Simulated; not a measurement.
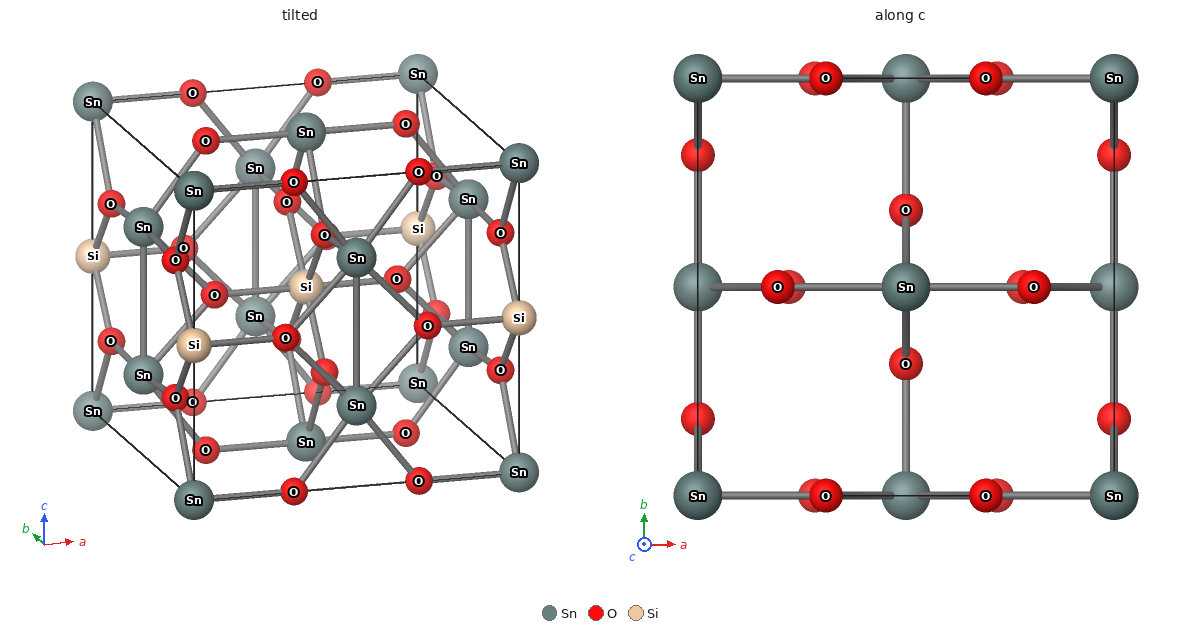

Drawn in the ball-and-stick manner and seen slightly off an axis and along the c axis. The wireframe shows the conventional unit cell.

SiSn3O8, space group Cmmm (No. 65), a = 6.514 Å, b = 6.529 Å, c = 6.155 Å, α = 90.00°, β = 90.00°, γ = 90.00°. It goes back to a structure type filled with these elements by a generator (whether the compound takes this form wasn't checked). Earlier steps of the study may have refined or changed the cell and positions. The program was used for an electronic-structure calculation on it.

This one geometry was computed with an electronic-structure code (DFT, plane waves, PAW) at five levels of theory: HSE06, PBE with spin-orbit coupling, r2SCAN, PBE and PBE0. It was relaxed beforehand with r2SCAN.

Q: Which level gives the highest pressure at this volume, and what does that say about its equilibrium volume?

A: Highest: PBE with spin-orbit coupling (8.1 GPa) and PBE (8.2 GPa), which points to the largest equilibrium volume. Lowest, with the smallest volume: HSE06 (-1.6 GPa) and PBE0 (-1.7 GPa). Levels within 0.5 GPa of each other can't be told apart.

Q: How does the band gap change with the level of theory?

A: PBE: a gap of 1.43 eV, direct; PBE with spin-orbit coupling: a gap of 1.44 eV, direct; r2SCAN: a gap of 2.11 eV, direct; HSE06: a gap of 3.21 eV, direct; PBE0: a gap of 3.94 eV, direct.

Q: Collect the results in a table.

A:
| level | cutoff (eV) | k-mesh of the run's cell | gap (eV) | pressure (GPa) |
| --- | --- | --- | --- | --- |
| HSE06 | 420 | 4×4×2 | 3.21 | -1.6 |
| PBE with spin-orbit coupling | 420 | 6×6×4 | 1.44 | 8.1 |
| r2SCAN | 500 | 6×6×4 | 2.11 | 0.0 |
| PBE | 420 | 6×6×4 | 1.43 | 8.2 |
| PBE0 | 420 | 4×4×2 | 3.94 | -1.7 |

Gaps are taken on the k-mesh, the band path or extra points of each run.

Run times: 5 timed runs behind this (inputs of 12 atoms) took 8.7 to 48 s of wall time each (median 12 s), on one NVIDIA H100 GPU, with 2 threads of AMD EPYC 7R13 (Zen 3). Of these: r2SCAN single point, 8.7 s; PBE band structure, 11 s; PBE0 single point, 40 s; HSE06 single point, 48 s. This isn't a like-for-like benchmark. The hosts were shared with other jobs. The program was a development build.
